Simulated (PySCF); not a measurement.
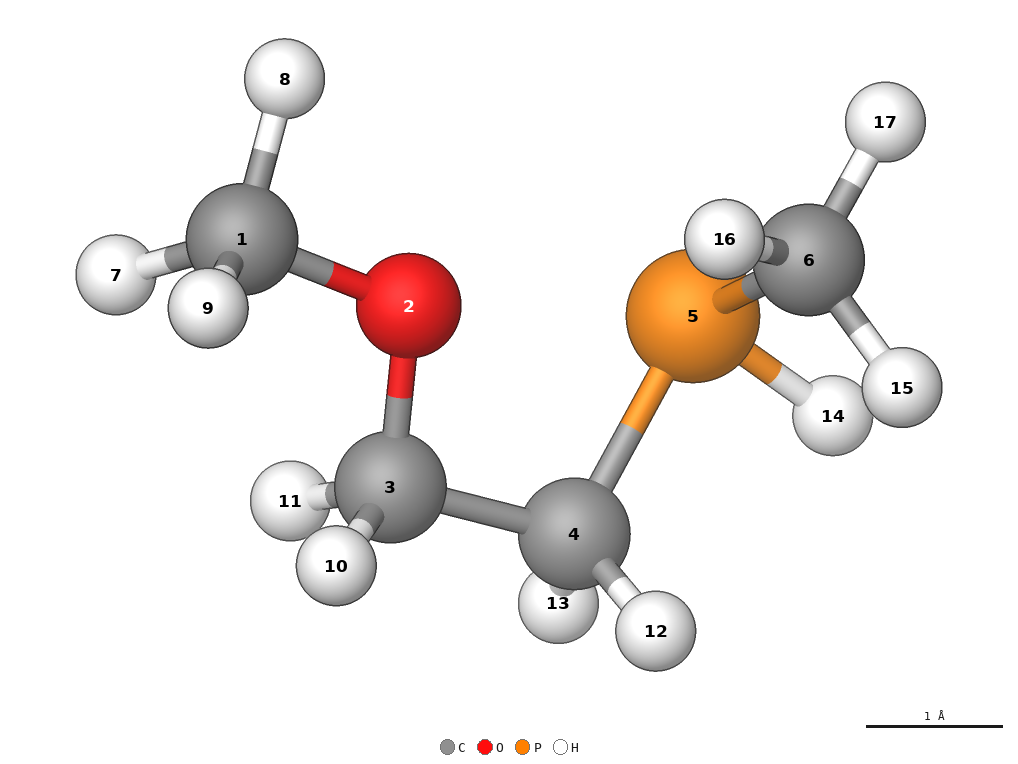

Numbered structure. Geometry: a distorted geometry made from a computed GFN2-xTB structure, not a minimum.

List the bonds and their lengths.

```json
{"bond": "C1–O2", "length (Å)": "1.435", "order": "single"}
{"bond": "C1–H7", "length (Å)": "1.234", "order": "single"}
{"bond": "C1–H8", "length (Å)": "1.229", "order": "single"}
{"bond": "C1–H9", "length (Å)": "1.180", "order": "single"}
{"bond": "O2–C3", "length (Å)": "1.397", "order": "single"}
{"bond": "C3–C4", "length (Å)": "1.516", "order": "single"}
{"bond": "C3–H10", "length (Å)": "1.166", "order": "single"}
{"bond": "C3–H11", "length (Å)": "1.093", "order": "single"}
{"bond": "C4–P5", "length (Å)": "1.864", "order": "single"}
{"bond": "C4–H12", "length (Å)": "1.141", "order": "single"}
{"bond": "C4–H13", "length (Å)": "1.059", "order": "single"}
{"bond": "P5–C6", "length (Å)": "1.812", "order": "single"}
{"bond": "P5–H14", "length (Å)": "1.386", "order": "single"}
{"bond": "C6–H15", "length (Å)": "1.183", "order": "single"}
{"bond": "C6–H16", "length (Å)": "1.110", "order": "single"}
{"bond": "C6–H17", "length (Å)": "1.177", "order": "single"}
```

The PBE0/pcSseg-1 NMR shielding run behind this (17 atoms in its input) took 58 s of wall time on one thread (processor not recorded).
